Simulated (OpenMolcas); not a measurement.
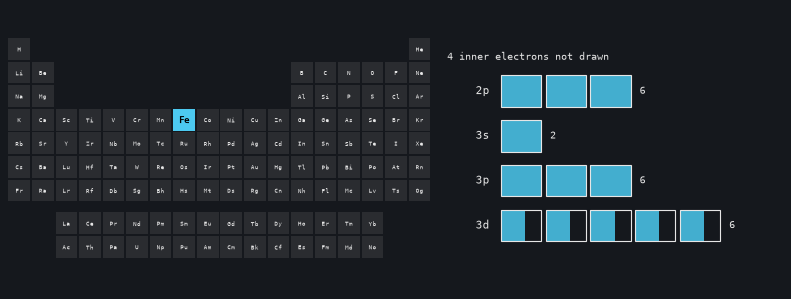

Left, the place of iron in the periodic table; right, the outer shells of the leading configuration of the lowest level: a box for each of the 2l + 1 orbitals, shaded by the share of the shell that is filled, with the electron count at the right.

# Fe²⁺ complex: multiconfigurational calculation (part 1 of 2)

System: Fe²⁺ with 8 ligands (F; cube, 2.428 Å), embedded in CaF2 by model potentials and point charges, whose field is part of the energies.
Method: state-averaged CASSCF, active space 6 electrons in the shell 3d, basis ANO-RCC-VDZP on the metal and ANO-RCC-VDZP on the ligands, DKH2 scalar Hamiltonian, spin-orbit coupling by RASSI with atomic mean-field integrals (OpenMolcas).

**Input file**
```
&GATEWAY
Basis set
Fe.ANO-RCC-VDZP.
Fe1 0.0 0.0 0.0 Angstrom
End of basis
Basis set
F.ANO-RCC-VDZP.
L1 1.401806 1.401806 1.401806 Angstrom
L2 1.401806 1.401806 -1.401806 Angstrom
L3 1.401806 -1.401806 1.401806 Angstrom
L4 1.401806 -1.401806 -1.401806 Angstrom
End of basis
Basis set
Ca.EMB-AIMP.Pascual.0s.0s.ECP.CaF2.
PseudoCharge
* 21 symmetry-unique lattice sites within 7.6 angstrom
End of basis
Basis set
F.EMB-AIMP.Pascual.0s.0s.ECP.CaF2.
PseudoCharge
* 40 symmetry-unique lattice sites within 7.6 angstrom
End of basis
Symmetry
XYZ
AngMom=0.0 0.0 0.0
AMFI
RICD
XField
1348 Angstrom 0
* Evjen-weighted lattice charges
&SEWARD
&RASSCF
FileOrb=start.orb
Symmetry=1
Spin=5
nActEl=6 0 0
Inactive=23 26
Ras2=5 0
CIRoot=5 5 1
SDav=5
CIMx=300
Iter=150 100
PrWF=0.3
OrbListing=Nothing
MaxOrb=0
LevShft=1.0
>>> COPY $Project.JobIph JOB001
&RASSCF
FileOrb=start.orb
Symmetry=1
Spin=3
nActEl=6 0 0
Inactive=23 26
Ras2=5 0
CIRoot=45 45 1
SDav=45
CIMx=300
Iter=150 100
PrWF=0.3
OrbListing=Nothing
MaxOrb=0
LevShft=1.0
>>> COPY $Project.JobIph JOB002
&RASSCF
FileOrb=start.orb
Symmetry=1
Spin=1
nActEl=6 0 0
Inactive=23 26
Ras2=5 0
CIRoot=50 50 1
SDav=50
CIMx=300
Iter=150 100
PrWF=0.3
OrbListing=Nothing
MaxOrb=0
LevShft=1.0
>>> COPY $Project.JobIph JOB003
&RASSI
NrOfJobIphs=3 5 45 50
1 2 3 4 5
1 2 3 4 5 6 7 8 9 10 11 12 13 14 15 16 17 18 19 20 21 22 23 24 25 26 27
28 29 30 31 32 33 34 35 36 37 38 39 40 41 42 43 44 45
1 2 3 4 5 6 7 8 9 10 11 12 13 14 15 16 17 18 19 20 21 22 23 24 25 26 27
28 29 30 31 32 33 34 35 36 37 38 39 40 41 42 43 44 45 46 47 48 49 50
IphNames
JOB001
JOB002
JOB003
EJob
SpinOrbit
DIPRint=1.0
SOCoupling=1000.0
Subsets=2
Property=9
'ANGMOM' 1 'ANGMOM' 2 'ANGMOM' 3 'MLTPL  1' 1 'MLTPL  1' 2 'MLTPL  1' 3
'AMFI' 1 'AMFI' 2 'AMFI' 3
SOProperty=3
'ANGMOM' 1 'ANGMOM' 2 'ANGMOM' 3
```

The file start.orb holds starting orbitals from an earlier step. A driver script formed the levels outside the program, from RASSI's spin-orbit matrix and the active-space energies, averaged over the components of each term or state.

Run as:
```bash
OMP_NUM_THREADS=1 MOLCAS_MEM=2457 MOLCAS_PROJECT=a pymolcas a.inp > a.log  # once for each step of the input, in one work folder
```

**The program's output (extracts)**
```
--- SEWARD ---
Basis set label: FE.ANO-RCC...5S4P2D1F.

      Electronic valence basis set:
      ------------------
      Associated Effective Charge  26.000000 au
      Associated Actual Charge     26.000000 au
      Nuclear Model: Point charge

      Shell  nPrim  nBasis  Cartesian Spherical Contaminant
         s      21       5        X
         p      15       4        X
         d      10       2                 X
         f       6       1                 X
                  Relativistic Douglas-Kroll-Hess integrals:
                    - DKH order of Hamiltonian: 2
                    - DKH order of Properties : 0
                  Atomic mean-field integrals
--- RASSCF ---
Wave function specifications:
      -----------------------------

      Number of closed shell electrons          98
      Number of electrons in active shells       6
      Max number of holes in RAS1 space          0
      Max nr of electrons in RAS3 space          0
      Number of inactive orbitals               49
      Number of active orbitals                  5
      Number of secondary orbitals              92
      Spin quantum number                      2.0
      State symmetry                             1
Orbital specifications:
      -----------------------

      Symmetry species                           1   2
                                                ag  au
      Frozen orbitals                            0   0
      Inactive orbitals                         23  26
      Active orbitals                            5   0
      RAS1 orbitals                              0   0
      RAS2 orbitals                              5   0
      RAS3 orbitals                              0   0
      Secondary orbitals                        43  49
      Deleted orbitals                           0   0
      Number of basis functions                 71  75
      Number of CSFs                             5
      Number of root(s) required                 5
      Iter CI   SX   CI       RASSCF       Energy    max ROT     max BLB   max BLB  Level Ln srch  Step   QN
          iter iter root      energy       change     param      element    value   shift minimum  type update
 Nr of preliminary CI iterations:   1
      Total energies have been shifted. Add                -2000.00 au
        1   1    9    0   -68.72244631    0.00E+00  -4.40E-02   20  63 1 -3.16E-01*  1.03   0.00    SX    NO
        2   1    9    0   -69.31877156   -5.96E-01*  1.10E-02    5  38 2  6.46E-02*  0.77   0.00    SX    NO
        3   1    9    0   -69.36595410   -4.72E-02* -6.03E-03   16  29 2  1.92E-02*  0.73   0.00    SX    NO
        4   1    9    0   -69.37587523   -9.92E-03*  3.96E-03    6  29 1  1.21E-02*  0.71   0.00    SX    NO
        5   1    8    0   -69.37910831   -3.23E-03*  5.23E-03    6  29 1  7.62E-03*  0.70   2.42    LS   YES
        6   1    8    0   -69.38079618   -1.69E-03*  9.89E-04    5  38 2 -6.84E-03*  0.70   1.07    QN   YES
        7   1    8    0   -69.38096178   -1.66E-04*  5.05E-04   27  33 1 -1.11E-03*  0.69   1.51    LS   YES
        8   1    8    0   -69.38098321   -2.14E-05* -5.83E-04    5  38 2  2.53E-03*  0.69   1.01    QN   YES
        9   1    7    0   -69.38100124   -1.80E-05* -1.71E-04   28  34 1  4.76E-04*  0.70   1.03    QN   YES
       10   1    6    0   -69.38100263   -1.39E-06*  3.99E-05    5  38 2  1.93E-04*  0.69   1.25    QN   YES
       11   1    5    0   -69.38100280   -1.71E-07*  5.97E-05    5  28 2 -4.31E-05   0.69   2.50    LS   YES
       12   1    6    0   -69.38100255    2.53E-07*  3.54E-05    6  39 2 -2.19E-04*  0.69   0.15    LS   YES
       13   1    6    0   -69.38100279   -2.38E-07* -2.10E-05    6  39 2 -7.31E-05   0.69   1.43    QN   YES
       14   1    5    0   -69.38100282   -3.44E-08* -3.68E-06    6  39 2 -9.51E-06   0.69   1.07    QN   YES
       15   1    4    0   -69.38100283   -1.58E-09  -1.40E-06    6  39 2 -2.79E-06   0.69   1.11    QN   YES
      Convergence after 15 iterations
       16   1    4    0   -69.38100283   -1.65E-10  -1.40E-06    6  29 2  9.18E-07   0.69   1.11    QN   YES
      Natural orbitals and occupation numbers for root  1
      sym 1:   1.000000   1.000000   1.000000   1.000000   2.000000
      Natural orbitals and occupation numbers for root  2
      sym 1:   1.000000   1.000000   2.000000   1.000000   1.000000
      Natural orbitals and occupation numbers for root  3
      sym 1:   1.000000   2.000000   1.000000   1.000000   1.000000
::    RASSCF root number  1 Total energy:  -2069.38845261
::    RASSCF root number  2 Total energy:  -2069.38845261
::    RASSCF root number  3 Total energy:  -2069.37603631
::    RASSCF root number  4 Total energy:  -2069.37603631
::    RASSCF root number  5 Total energy:  -2069.37603631
--- RASSCF ---
Wave function specifications:
      -----------------------------

      Number of closed shell electrons          98
      Number of electrons in active shells       6
      Max number of holes in RAS1 space          0
      Max nr of electrons in RAS3 space          0
      Number of inactive orbitals               49
      Number of active orbitals                  5
      Number of secondary orbitals              92
      Spin quantum number                      1.0
      State symmetry                             1
Orbital specifications:
      -----------------------

      Symmetry species                           1   2
                                                ag  au
      Frozen orbitals                            0   0
      Inactive orbitals                         23  26
      Active orbitals                            5   0
      RAS1 orbitals                              0   0
      RAS2 orbitals                              5   0
      RAS3 orbitals                              0   0
      Secondary orbitals                        43  49
      Deleted orbitals                           0   0
      Number of basis functions                 71  75
      Number of CSFs                            45
      Number of root(s) required                45
      Iter CI   SX   CI       RASSCF       Energy    max ROT     max BLB   max BLB  Level Ln srch  Step   QN
          iter iter root      energy       change     param      element    value   shift minimum  type update
 Nr of preliminary CI iterations:   1
      Total energies have been shifted. Add                -2000.00 au
        1   1    9    0   -69.22706314    0.00E+00  -7.14E-03   24  30 1 -1.95E-02*  0.72   0.00    SX    NO
        2   1    8    0   -69.22788688   -8.24E-04*  2.40E-03    8  39 2 -1.40E-02*  0.74   0.00    SX    NO
        3   1    8    0   -69.22801438   -1.27E-04* -1.01E-03   24  30 1 -2.78E-03*  0.73   0.00    SX    NO
        4   1    7    0   -69.22803630   -2.19E-05*  5.31E-04    8  39 2 -1.97E-03*  0.73   0.00    SX    NO
        5   1    7    0   -69.22804036   -4.06E-06* -3.41E-04   28  34 1 -4.26E-04*  0.73   1.11    QN   YES
        6   1    6    0   -69.22804132   -9.60E-07* -7.64E-05    8  39 2  1.27E-04*  0.73   1.28    QN   YES
        7   1    5    0   -69.22804131    8.28E-09  -3.94E-05   12  29 1  4.26E-05   0.73   0.26    LS   YES
      Convergence after  7 iterations
        8   1    5    0   -69.22804129    1.71E-08* -3.94E-05    8  39 2  7.72E-05   0.73   0.26    LS   YES
      Natural orbitals and occupation numbers for root  1
      sym 1:   1.821797   0.439981   0.992988   1.019261   1.725972
      Natural orbitals and occupation numbers for root  2
      sym 1:   1.008412   1.001688   0.447729   1.703493   1.838678
      Natural orbitals and occupation numbers for root  3
      sym 1:   0.436564   1.804301   1.013098   0.999343   1.746694
::    RASSCF root number  1 Total energy:  -2069.29136450
::    RASSCF root number  2 Total energy:  -2069.29136450
::    RASSCF root number  3 Total energy:  -2069.29136450
::    RASSCF root number  4 Total energy:  -2069.28662453
::    RASSCF root number  5 Total energy:  -2069.28662453
::    RASSCF root number  6 Total energy:  -2069.28065322
::    RASSCF root number  7 Total energy:  -2069.28065322
::    RASSCF root number  8 Total energy:  -2069.28065322
::    RASSCF root number  9 Total energy:  -2069.27982279
::    RASSCF root number 10 Total energy:  -2069.27982279
::    RASSCF root number 11 Total energy:  -2069.27982279
::    RASSCF root number 12 Total energy:  -2069.27174410
::    RASSCF root number 13 Total energy:  -2069.27174410
::    RASSCF root number 14 Total energy:  -2069.27174410
::    RASSCF root number 15 Total energy:  -2069.27088415
::    RASSCF root number 16 Total energy:  -2069.26606714
::    RASSCF root number 17 Total energy:  -2069.26606714
::    RASSCF root number 18 Total energy:  -2069.26606714
::    RASSCF root number 19 Total energy:  -2069.26171125
::    RASSCF root number 20 Total energy:  -2069.25763916
::    RASSCF root number 21 Total energy:  -2069.25763916
::    RASSCF root number 22 Total energy:  -2069.25763916
::    RASSCF root number 23 Total energy:  -2069.25617190
::    RASSCF root number 24 Total energy:  -2069.25617190
::    RASSCF root number 25 Total energy:  -2069.25539902
::    RASSCF root number 26 Total energy:  -2069.25539902
::    RASSCF root number 27 Total energy:  -2069.25539902
::    RASSCF root number 28 Total energy:  -2069.24829921
::    RASSCF root number 29 Total energy:  -2069.24829921
::    RASSCF root number 30 Total energy:  -2069.24829921
--- RASSCF ---
Wave function specifications:
      -----------------------------

      Number of closed shell electrons          98
      Number of electrons in active shells       6
      Max number of holes in RAS1 space          0
      Max nr of electrons in RAS3 space          0
      Number of inactive orbitals               49
      Number of active orbitals                  5
      Number of secondary orbitals              92
      Spin quantum number                      0.0
      State symmetry                             1
Orbital specifications:
      -----------------------

      Symmetry species                           1   2
                                                ag  au
      Frozen orbitals                            0   0
      Inactive orbitals                         23  26
      Active orbitals                            5   0
      RAS1 orbitals                              0   0
      RAS2 orbitals                              5   0
      RAS3 orbitals                              0   0
      Secondary orbitals                        43  49
      Deleted orbitals                           0   0
      Number of basis functions                 71  75
      Number of CSFs                            50
      Number of root(s) required                50
      Iter CI   SX   CI       RASSCF       Energy    max ROT     max BLB   max BLB  Level Ln srch  Step   QN
          iter iter root      energy       change     param      element    value   shift minimum  type update
 Nr of preliminary CI iterations:   1
      Total energies have been shifted. Add                -2000.00 au
        1   1    8    0   -69.15206155    0.00E+00  -3.22E-03   28  34 1 -8.13E-03*  0.73   0.00    SX    NO
        2   1    8    0   -69.15228003   -2.18E-04* -1.55E-03    9  39 2 -6.86E-03*  0.74   0.00    SX    NO
        3   1    7    0   -69.15231795   -3.79E-05*  6.24E-04   28  34 1 -1.33E-03*  0.74   0.00    SX    NO
        4   1    7    0   -69.15232527   -7.32E-06* -3.92E-04    9  39 2 -9.83E-04*  0.74   0.00    SX    NO
        5   1    6    0   -69.15232689   -1.61E-06*  3.27E-04   28  34 1 -2.42E-04*  0.74   1.28    QN   YES
        6   1    5    0   -69.15232729   -4.02E-07*  4.89E-04    9  39 2  7.52E-05   0.74   2.50    LS   YES
        7   1    6    0   -69.15232648    8.09E-07*  3.21E-04   28  34 1  3.05E-04*  0.74   0.06    LS   YES
        8   1    6    0   -69.15232726   -7.83E-07*  1.31E-04   28  34 1  8.97E-05   0.74   1.29    QN   YES
        9   1    5    0   -69.15232729   -3.09E-08*  4.40E-06    9  39 2  1.69E-05   0.74   0.55    QN   YES
       10   1    4    0   -69.15232729   -1.45E-09   6.00E-06   12  29 1  8.22E-06   0.74   2.50    QN   YES
      Convergence after 10 iterations
       11   1    4    0   -69.15232729   -6.85E-10   6.00E-06    9  39 2 -2.67E-06   0.74   2.50    QN   YES
      Natural orbitals and occupation numbers for root  1
      sym 1:   0.762044   1.658064   0.706254   1.143547   1.730091
      Natural orbitals and occupation numbers for root  2
      sym 1:   0.597683   1.730091   1.034976   0.979186   1.658064
      Natural orbitals and occupation numbers for root  3
      sym 1:   0.854894   1.777548   1.165029   0.370946   1.831583
::    RASSCF root number  1 Total energy:  -2069.24147072
::    RASSCF root number  2 Total energy:  -2069.24147072
::    RASSCF root number  3 Total energy:  -2069.24128830
::    RASSCF root number  4 Total energy:  -2069.24128830
::    RASSCF root number  5 Total energy:  -2069.24128830
::    RASSCF root number  6 Total energy:  -2069.23647702
::    RASSCF root number  7 Total energy:  -2069.23307165
::    RASSCF root number  8 Total energy:  -2069.23307165
::    RASSCF root number  9 Total energy:  -2069.23307165
::    RASSCF root number 10 Total energy:  -2069.23236288
::    RASSCF root number 11 Total energy:  -2069.23133290
::    RASSCF root number 12 Total energy:  -2069.23133290
::    RASSCF root number 13 Total energy:  -2069.23133290
::    RASSCF root number 14 Total energy:  -2069.22566093
::    RASSCF root number 15 Total energy:  -2069.22566093
::    RASSCF root number 16 Total energy:  -2069.22566093
::    RASSCF root number 17 Total energy:  -2069.22120452
::    RASSCF root number 18 Total energy:  -2069.22120452
::    RASSCF root number 19 Total energy:  -2069.21348324
::    RASSCF root number 20 Total energy:  -2069.21348324
::    RASSCF root number 21 Total energy:  -2069.21348324
::    RASSCF root number 22 Total energy:  -2069.21155989
::    RASSCF root number 23 Total energy:  -2069.19205669
::    RASSCF root number 24 Total energy:  -2069.19162406
::    RASSCF root number 25 Total energy:  -2069.19162406
::    RASSCF root number 26 Total energy:  -2069.17995178
::    RASSCF root number 27 Total energy:  -2069.17995178
::    RASSCF root number 28 Total energy:  -2069.17995178
::    RASSCF root number 29 Total energy:  -2069.15426663
::    RASSCF root number 30 Total energy:  -2069.15426663
```

(Continued in part 2.) Outcome of the run: converged.

Timing: the OpenMolcas run behind this (21 atoms in its input) took 40 s of wall time on one thread of Arm Neoverse V2. The host was shared with other jobs, which can slow a run.
